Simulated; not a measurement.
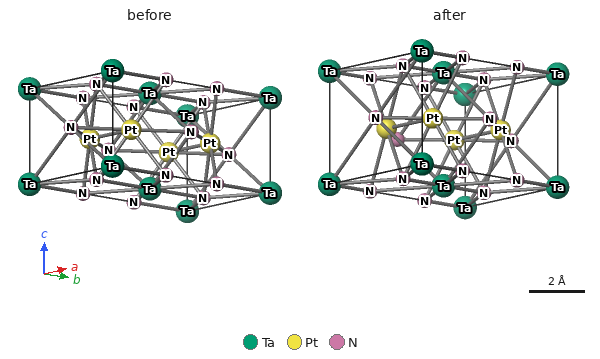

The structure of solid TaPt2N3 (built on the LaAl2Cu3-65 type type) before (left) and after (right) a relaxation, at one scale.

A ball-and-stick model of the conventional cell (2 times the calculation's cell), seen from a free direction. Lengths and directions refer to the drawn axes.

Method: DFT, PBEsol, plane waves, PAW. (plane-wave cutoff 420 eV; k-point mesh 6 × 6 × 6; occupations fermi dirac; smearing width 0.03 eV; no spin polarisation; cell and atoms relaxed; force threshold 0.01 eV/Å; at most 120 steps)

> Summarise the run.

The largest moves relative to the cell, 0.27 Å, are those of N atoms. Pt and Ta stay in place. Cell: a 4.604 → 5.133 Å (+11.5 %), b 7.732 → 6.639 Å (−14.1 %), c 3.572 → 4.233 Å (+18.5 %). Volume +13.4 %. Among the contacts that change: N–Ta 2.621 → 1.984 Å, N–Ta 2.914 → 3.327 Å, N–Ta 2.617 → 2.893 Å, Pt–Pt 2.302 → 2.567 Å. Among the angles between lasting bonds that change: Pt–N–Pt 61.5° → 75.4°, Pt–N–Pt 118.5° → 104.6°. The space group stays Cmmm (No. 65). Over 15 accepted moves (18 points after the start) the energy falls by 558 meV per atom. The largest force component goes from 1.4 to 0.00028 eV/Å. The pressure goes from 33.36 to 0.01 GPa. The SCF was repeated 3 times at an unchanged geometry on a basis and grid sized afresh for the cell, which shifted the energy by 20.2 meV per atom at most.

The PBEsol relaxation behind this (6 atoms in its input) took 1.9 min on 2 threads of Arm Neoverse N1, with a peak memory of 0.44 GiB. The command was `dft run input.yaml --threads 2 --pin off --max-ram 2211MiB --backend cpu --events-out ev --progress --plain --runs-dir out`. The host was shared, so the time is rough. The program was a development build.
